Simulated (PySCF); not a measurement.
```xyz
16
charge 0, multiplicity 1
C    -2.6488    0.4171    0.2666
O    -1.7807   -0.6435    0.7046
C    -0.4585   -0.3296    0.4985
C     0.1068    0.7054   -0.2208
C     1.5188    0.5844   -0.1641
C     2.4552    1.4627   -0.7119
N     3.0287    2.3529   -1.1674
C     1.9048   -0.5463    0.5155
C     0.6808   -1.2979    1.0663
H    -3.6237    0.2589    0.6397
H    -2.2609    1.3796    0.6070
H    -2.7005    0.3655   -0.8251
H    -0.4990    1.4374   -0.7735
H     2.8360   -1.1136    0.5254
H     0.4936   -2.3746    0.8464
H     0.5910   -1.3968    2.1984
```

Geometry: a frame of a GFN2-xTB molecular-dynamics simulation, not a minimum.

Describe the molecule in this file.

The molecule is C₇H₇NO. SMILES: `COC1=CC(C#N)=CC1`. Independent rings (smallest set): 1 of 5 members. Among its groups: ether, nitrile, alkene. Coordination, clear cases only: 1 C tetrahedral; 1 O bent; 4 C trigonal planar.

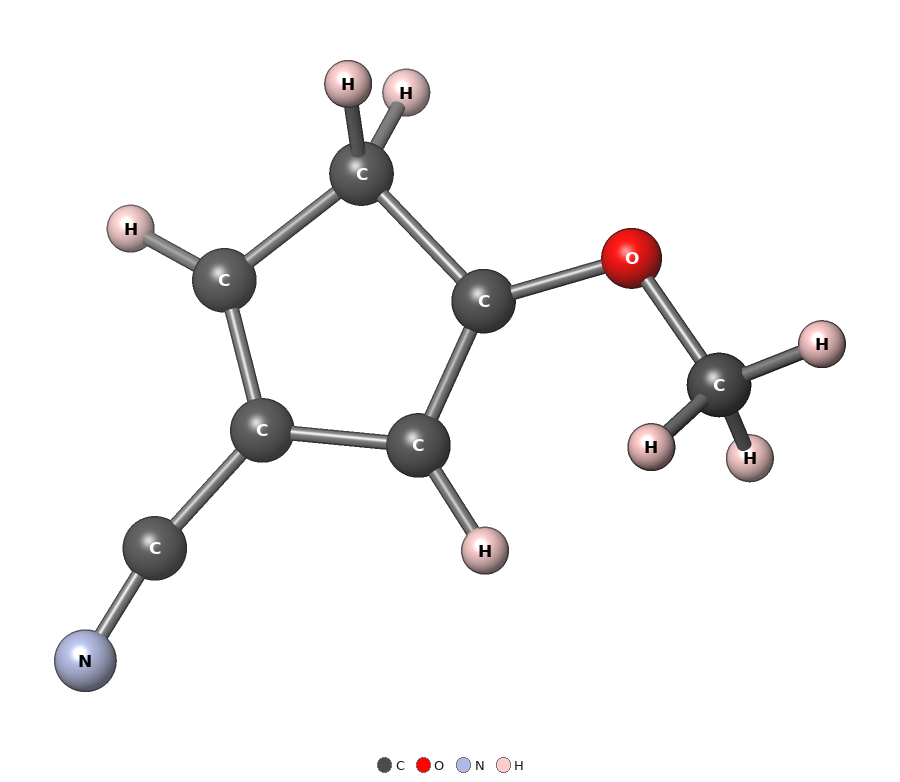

Time and hardware: the PBE0/pcSseg-1 NMR shielding run behind this (16 atoms in its input) took 71 s on one thread (processor not recorded).
